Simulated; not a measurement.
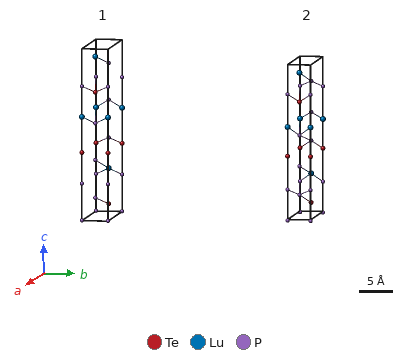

Two geometries of crystalline LuTeP3 (built on the BiSbTe3-160 type type), drawn at one scale. One is the start of a relaxation, the other its converged end. Style: ball-and-stick. Shown: the conventional cell (3 times the calculation's cell), from a free direction. Lengths and directions refer to the drawn axes.

Computed with DFT, PBEsol, plane waves, PAW. (plane-wave cutoff 420 eV; k-point mesh 6 × 6 × 6; occupations fermi dirac; smearing width 0.03 eV; no spin polarisation; cell and atoms relaxed; force threshold 0.01 eV/Å; at most 120 steps)

> Which of the two is the end point?

Structure 2 is the relaxed one. A P atom moves most relative to the cell: 0.71 Å along +c. By element the largest moves are P 0.71 Å, Te 0.32 Å, Lu 0.18 Å. The drawn cell changes as follows: a = b 4.073 → 3.579 Å (−12.1 %), c 29.807 → 26.859 Å (−9.9 %); the volume changes by −30.4 %. Among the contacts that change: P–P 3.805 → 2.475 Å, Te–Te 4.073 → 3.579 Å, Lu–Lu 4.073 → 3.579 Å, Lu–P 3.045 → 2.667 Å. New bonds form, among them: P–P (3.81 → 2.48 Å). Among the angles between lasting bonds that change: P–Lu–P 90.8° → 79.1°, Lu–P–Lu 90.8° → 79.1°, Te–P–Te 92.7° → 81.7°. The space group stays R3m (No. 160). Over 9 accepted moves (10 points after the start) the energy falls by 2.249 eV per cell of the calculation. Largest force component: 0.87 eV/Å at the start, 0.0061 eV/Å at the end. Pressure: −10.03 GPa at the start and −0.02 GPa at the end. At 1 point the geometry stayed and the basis and grid were re-selected for the new cell (energy shift of 3.8 meV per cell of the calculation at most each time).

The PBEsol relaxation behind this (5 atoms in its input) needed 1.8 min on 2 threads of AMD EPYC 7R43 (Zen 3), with a peak memory of 0.54 GiB. Command: `dft run input.yaml --threads 2 --pin off --max-ram 2211MiB --backend cpu --events-out ev --progress --plain --runs-dir out`. The host was shared with other jobs. The program was a development build.
